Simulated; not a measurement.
Run report: CH8GaN, geometry relaxation (part 1 of 2)

- system: CH8GaN
- method: RKS PBE/def2-SVP

The input holds or restrains some coordinates. It belongs to a series of runs on one base structure; here: pulled along the bonds that form and break, towards end B. Figures and captions count atoms from 1; the log counts them from 0 in places.

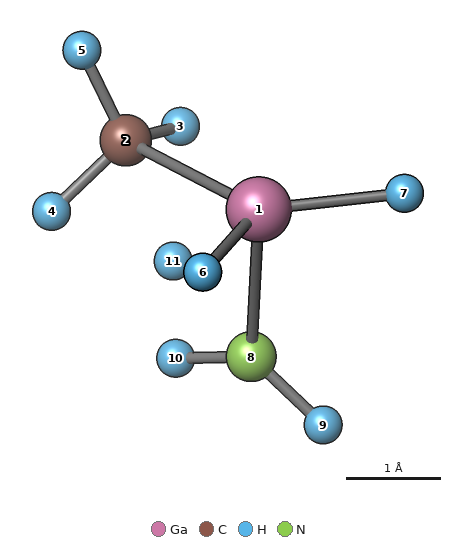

**Figure 1.** The structure as given in the input (ball-and-stick view, seen at a tilt; atoms are numbered from 1 in the order of the input). Sticks mark near contacts. Bond lengths as drawn: C–Ga 2.33 Å, C–H 1.11 Å, Ga–H 1.57 Å, Ga–N 2.23 Å and H–N 1.06 Å.

## Input
```yaml
crystal:
  periodic: [false, false, false]
  atoms:
    - { symbol: Ga, position_ang: [0.0, 0.0, 0.0] }
    - { symbol: C, position_ang: [0.0, 0.0, 2.33] }
    - { symbol: H, position_ang: [-0.9996, -0.3092, 2.7005] }
    - { symbol: H, position_ang: [0.7676, -0.7111, 2.7005] }
    - { symbol: H, position_ang: [0.232, 1.0203, 2.7005] }
    - { symbol: H, position_ang: [1.3596, 0.0, -0.785] }
    - { symbol: H, position_ang: [-1.3596, 0.0, -0.785] }
    - { symbol: "N", position_ang: [-0.2856, -2.0969, 0.7032] }
    - { symbol: H, position_ang: [-0.7008, -2.8225, 0.0515] }
    - { symbol: H, position_ang: [-0.0061, -2.368, 1.6891] }
    - { symbol: H, position_ang: [-0.1817, -1.3338, 1.8626] }
basis:
  gaussian: { orbitals: def2-SVP }
hamiltonian:
  xc: pbe
relax:
  f_tol: 0.15
  max_steps: 25
  restrain:
    - { distance: [0, 7], at: 1.93, k: 30.0 }
    - { distance: [10, 1], at: 1.11, k: 30.0 }
    - { distance: [0, 1], at: 3.18, k: 30.0 }
    - { distance: [10, 7], at: 2.26, k: 30.0 }
```

Hardware: 2 threads of Arm Neoverse V1, 24 GiB of memory available, shared host.

Run as:
```bash
dft run input.yaml --threads 2 --pin off --max-ram 3072MiB --backend cpu --events-out ev --progress --plain --runs-dir out
```

## The program's output
```
The last accepted step is kept in [file] (removed where the run ends without a failure and the disk answers)
Engine: dft, aarch64-unknown-linux-gnu
Functional definition: PBE
  parameter kappa = 0.804
  parameter beta = 0.06672455060314922
  exchange = pbe_x(kappa = kappa, mu = beta*pi^2/3)
  correlation = pbe_c(beta = beta)
1149 factors; their error is unknown
mean field evaluation 1: about -54997.2211 eV, gradient 7.9e1 eV
mean field evaluation 2: about -54932.7476 eV, gradient 1.5e2 eV
mean field evaluation 4: about -55010.0082 eV, gradient 1.6e1 eV
mean field evaluation 8: about -55010.6868 eV, gradient 2.2e-1 eV
mean field evaluation 16: about -55010.6438 eV, gradient 2.6e-3 eV
mean field -55010.64384837 eV, -2021.6038738740 hartree, gradient 2.2e-5 eV, S^2 0.000000; 0 other end points of the search recorded, 0 dependent functions left out
the calculation of the forces begins
reference -55010.64388869 eV, -2021.6038753557 hartree; 26, 26 occupied and 74, 74 virtual orbitals, 1149 factors
relax step   1: F+E_penalty+E_count = -55010.64384837 eV  Δ(F+E_penalty+E_count) = +0.000e0 eV  max|allowed force component| = 3.071e0 eV/Å  E_restraint = 24.98028742 eV  max|allowed force component, restraints' pulls added| = 2.513e1 eV/Å  Δτ_max = 0.0000 Å  (29 SCF iters, accepted)
  distance Ga 0 - N 7 = 2.2300 Å
  distance H 10 - C 1 = 1.4250 Å
  distance Ga 0 - C 1 = 2.3300 Å
  distance H 10 - N 7 = 1.3919 Å
these checks for a lower state are left out or cut short: starts, cluster_reference, orbital_swaps, neighbouring_geometries, increment
1149 factors; their error is unknown
mean field -55010.50767674 eV, -2021.5988696587 hartree, gradient 1.2e-5 eV, S^2 0.000000; 0 other end points of the search recorded, 0 dependent functions left out
[... from here on the field's lines of each further geometry are left out, up to the last ...]
relax step   2: F+E_penalty+E_count = -55010.50767674 eV  Δ(F+E_penalty+E_count) = +1.362e-1 eV  max|allowed force component| = 2.924e0 eV/Å  E_restraint = 11.00149461 eV  max|allowed force component, restraints' pulls added| = 1.615e1 eV/Å  Δτ_max = 0.1949 Å  (35 SCF iters, accepted)
relax step   3: F+E_penalty+E_count = -55010.64657496 eV  Δ(F+E_penalty+E_count) = -1.389e-1 eV  max|allowed force component| = 3.652e0 eV/Å  E_restraint = 2.70925166 eV  max|allowed force component, restraints' pulls added| = 7.852e0 eV/Å  Δτ_max = 0.1950 Å  (32 SCF iters, accepted)
relax step   4: F+E_penalty+E_count = -55012.13328537 eV  Δ(F+E_penalty+E_count) = -1.487e0 eV  max|allowed force component| = 3.890e0 eV/Å  E_restraint = 0.20635736 eV  max|allowed force component, restraints' pulls added| = 2.766e0 eV/Å  Δτ_max = 0.1918 Å  (33 SCF iters, accepted)
relax step   5: F+E_penalty+E_count = -55013.72484371 eV  Δ(F+E_penalty+E_count) = -1.592e0 eV  max|allowed force component| = 1.915e0 eV/Å  E_restraint = 0.02148458 eV  max|allowed force component, restraints' pulls added| = 1.987e0 eV/Å  Δτ_max = 0.1950 Å  (29 SCF iters, accepted)
relax step   6: F+E_penalty+E_count = -55014.47670338 eV  Δ(F+E_penalty+E_count) = -7.519e-1 eV  max|allowed force component| = 1.508e0 eV/Å  E_restraint = 0.02974119 eV  max|allowed force component, restraints' pulls added| = 1.941e0 eV/Å  Δτ_max = 0.1947 Å  (27 SCF iters, accepted)
relax step   7: F+E_penalty+E_count = -55014.72168623 eV  Δ(F+E_penalty+E_count) = -2.450e-1 eV  max|allowed force component| = 9.380e-1 eV/Å  E_restraint = 0.01145709 eV  max|allowed force component, restraints' pulls added| = 9.380e-1 eV/Å  Δτ_max = 0.1949 Å  (29 SCF iters, accepted)
relax step   8: F+E_penalty+E_count = -55014.84608505 eV  Δ(F+E_penalty+E_count) = -1.244e-1 eV  max|allowed force component| = 1.261e0 eV/Å  E_restraint = 0.01450547 eV  max|allowed force component, restraints' pulls added| = 1.261e0 eV/Å  Δτ_max = 0.1949 Å  (28 SCF iters, accepted)
relax step   9: F+E_penalty+E_count = -55014.97386745 eV  Δ(F+E_penalty+E_count) = -1.278e-1 eV  max|allowed force component| = 8.792e-1 eV/Å  E_restraint = 0.01444402 eV  max|allowed force component, restraints' pulls added| = 2.540e-1 eV/Å  Δτ_max = 0.1998 Å  (27 SCF iters, accepted)
relax step  10: F+E_penalty+E_count = -55015.02503742 eV  Δ(F+E_penalty+E_count) = -5.117e-2 eV  max|allowed force component| = 1.031e0 eV/Å  E_restraint = 0.01930597 eV  max|allowed force component, restraints' pulls added| = 1.869e-1 eV/Å  Δτ_max = 0.2000 Å  (26 SCF iters, accepted)
relax step  11: F+E_penalty+E_count = -55015.06161669 eV  Δ(F+E_penalty+E_count) = -3.658e-2 eV  max|allowed force component| = 1.098e0 eV/Å  E_restraint = 0.02271214 eV  max|allowed force component, restraints' pulls added| = 7.119e-2 eV/Å  Δτ_max = 0.1855 Å  (26 SCF iters, accepted)
relax step  12: F+E_penalty+E_count = -55015.05260832 eV  Δ(F+E_penalty+E_count) = +9.008e-3 eV  max|allowed force component| = 1.048e0 eV/Å  E_restraint = 0.02556104 eV  max|allowed force component, restraints' pulls added| = 9.028e-1 eV/Å  Δτ_max = 0.1941 Å  (27 SCF iters, rejected (line search))
relax step  13: F+E_penalty+E_count = -55015.06995389 eV  Δ(F+E_penalty+E_count) = -8.337e-3 eV  max|allowed force component| = 1.058e0 eV/Å  E_restraint = 0.02287024 eV  max|allowed force component, restraints' pulls added| = 2.666e-1 eV/Å  Δτ_max = 0.0945 Å  (26 SCF iters, accepted)
relax step  14: F+E_penalty+E_count = -55015.07412454 eV  Δ(F+E_penalty+E_count) = -4.171e-3 eV  max|allowed force component| = 1.070e0 eV/Å  E_restraint = 0.02345268 eV  max|allowed force component, restraints' pulls added| = 3.994e-1 eV/Å  Δτ_max = 0.0969 Å  (27 SCF iters, accepted)
the calculation of the forces begins
reference -55015.07752585 eV, -2021.7668085159 hartree; 26, 26 occupied and 74, 74 virtual orbitals, 1149 factors
relax step  15: F+E_penalty+E_count = -55015.07748381 eV  Δ(F+E_penalty+E_count) = -3.359e-3 eV  max|allowed force component| = 9.962e-1 eV/Å  E_restraint = 0.02002404 eV  max|allowed force component, restraints' pulls added| = 3.782e-2 eV/Å  Δτ_max = 0.0658 Å  (27 SCF iters, accepted)
  distance Ga 0 - N 7 = 1.8948 Å
  distance H 10 - C 1 = 1.1111 Å
  distance Ga 0 - C 1 = 3.1838 Å
  distance H 10 - N 7 = 2.2689 Å
1149 factors; their error is unknown
mean field evaluation 128: about -55015.0749 eV, gradient 4.1e0 eV
```

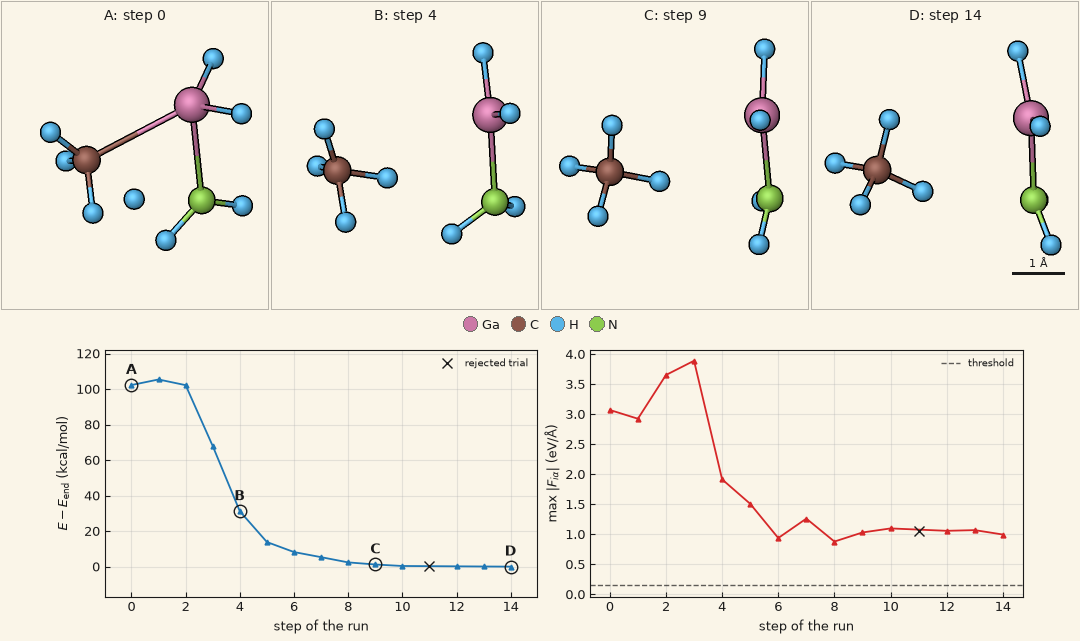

**Figure 2.** Frames of the restrained relaxation (ball-and-stick view, seen at a tilt) above the curves, on which the letters mark them (the first geometry is step 0 here and step 1 in the log).

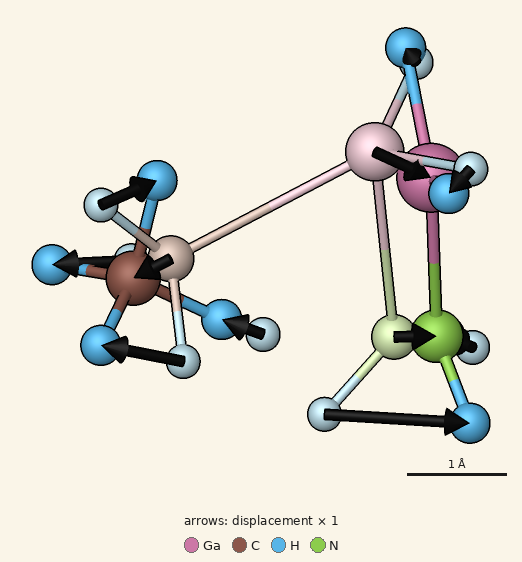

**Figure 3.** Start (faint) and end (solid) with the displacements as black arrows, at true length (ball-and-stick view, seen at a tilt). The two geometries are laid on each other by the best rigid fit. The energy falls by 102.2 kcal/mol in 14 geometry steps. Largest force component: 3.1 eV/Å at the start, 1 eV/Å at the end. The line search rejected the trial step at point 11 (counted from 0) and went back. The atom that moves furthest after the best rigid fit is H10 (1.49 Å). Largest moves by element: H 1.49 Å, Ga 0.67 Å, C 0.44 Å, N 0.44 Å. Distances before and after: Ga1–C2 2.330 → 3.184 Å, Ga1–N8 2.230 → 1.895 Å, C2–H11 1.425 → 1.111 Å, N8–H10 1.060 → 1.023 Å. New bonds form: C2–H11 (1.42 → 1.11 Å). Among the angles that change: H7–Ga1–N8 92.7° → 115.7°, H6–Ga1–N8 105.6° → 115.9°, H9–N8–H10 120.0° → 111.3°. (Atoms are counted from 1 in the order of the input.)

```
mean field -55015.07748381 eV, -2021.7668069713 hartree, gradient 2.1e-5 eV, S^2 0.000000; 1 other end points of the search recorded, 0 dependent functions left out
the calculation of the forces begins
reference -55015.07752585 eV, -2021.7668085159 hartree; 26, 26 occupied and 74, 74 virtual orbitals, 1149 factors
Total energy: -55015.07752585 eV, -2021.7668085159 hartree
Atom 0 at     0.011659    -0.526366    -0.377851 Å, force    -0.125281    -0.996197     0.296523 eV/Å
Atom 1 at    -0.116375    -0.072402     2.770857 Å, force    -0.007253     0.064772     0.102356 eV/Å
Atom 2 at    -0.995030     0.033108     3.435648 Å, force     0.004481     0.001475    -0.007035 eV/Å
Atom 3 at     0.807858    -0.113149     3.377816 Å, force     0.002795     0.003885     0.001272 eV/Å
Atom 4 at    -0.066072     0.819480     2.111325 Å, force    -0.000855     0.014213     0.011451 eV/Å
Atom 5 at     1.495843    -0.017904    -0.452477 Å, force     0.006463    -0.003646    -0.003453 eV/Å
Atom 6 at    -1.303190     0.247858    -0.750701 Å, force    -0.007503     0.001384     0.003036 eV/Å
Atom 7 at    -0.229129    -2.282899     0.290615 Å, force     0.131054     0.814931    -0.608159 eV/Å
Atom 8 at    -1.120909    -2.777299     0.209885 Å, force     0.013125    -0.000984    -0.000941 eV/Å
Atom 9 at     0.550484    -2.936971     0.394554 Å, force    -0.013868     0.005432    -0.007450 eV/Å
Atom 10 at    -0.209338    -0.994657     2.158230 Å, force    -0.003158     0.094734     0.212400 eV/Å
Dipole moment:    -0.021220    -0.232603    -0.009475 e Å
```

## Trajectory as extended XYZ (Å, eV, eV/Å), 15 frames, from step=1 to step=15
```
11
Properties=species:S:1:pos:R:3:forces:R:3 step=1 energy=-55010.64385
Ga    0.0000    0.0000    0.0000   -0.0166  -2.2174   1.5145
C     0.0000    0.0000    2.3300   -0.4979   0.1196  -1.2624
H    -0.9996   -0.3092    2.7005   -0.1326   0.4573   0.4059
H     0.7676   -0.7111    2.7005    0.5914   0.2014   0.6607
H     0.2320    1.0203    2.7005    0.1694  -0.2678   0.0518
H     1.3596    0.0000   -0.7850    0.2968   0.4013   0.1721
H    -1.3596    0.0000   -0.7850   -0.2791   0.5135   0.1816
N    -0.2856   -2.0969    0.7032    1.0330   1.3454   0.2777
H    -0.7008   -2.8225    0.0515   -0.1125   0.5134   1.9441
H    -0.0061   -2.3680    1.6891    0.9229  -3.0705  -1.4344
H    -0.1817   -1.3338    1.8626   -1.9747   2.0039  -2.5118
11
Properties=species:S:1:pos:R:3:forces:R:3 step=2 energy=-55010.50768
Ga   -0.0079   -0.1014   -0.1469   -0.0254  -2.7258   2.0122
C    -0.0065   -0.0211    2.4725   -0.3088  -0.5072  -1.8656
H    -1.0182   -0.3099    2.7200   -0.9420   0.2505   1.4958
H     0.7855   -0.7204    2.7223    1.1100  -0.1770   1.7425
H     0.2359    1.0243    2.7122    0.1733  -0.0280  -0.3922
H     1.3728    0.0040   -0.7912    0.7609   0.5031  -0.0537
H    -1.3749    0.0054   -0.7922   -0.8985   0.6874  -0.1935
N    -0.2584   -2.1005    0.5926    1.3988   1.4238   2.1678
H    -0.7137   -2.8330    0.0509   -0.4580  -0.4905   0.5483
H    -0.0028   -2.3837    1.6394    0.0100  -0.9255  -2.9244
H    -0.1860   -1.1849    1.9883   -0.8205   1.9890  -2.5372
```

The PBE/def2-SVP relaxation behind this (11 atoms in its input) took 27 s (wall time) on 2 threads of Arm Neoverse V1. The machine was shared, so the time is rough. The program was a development build.
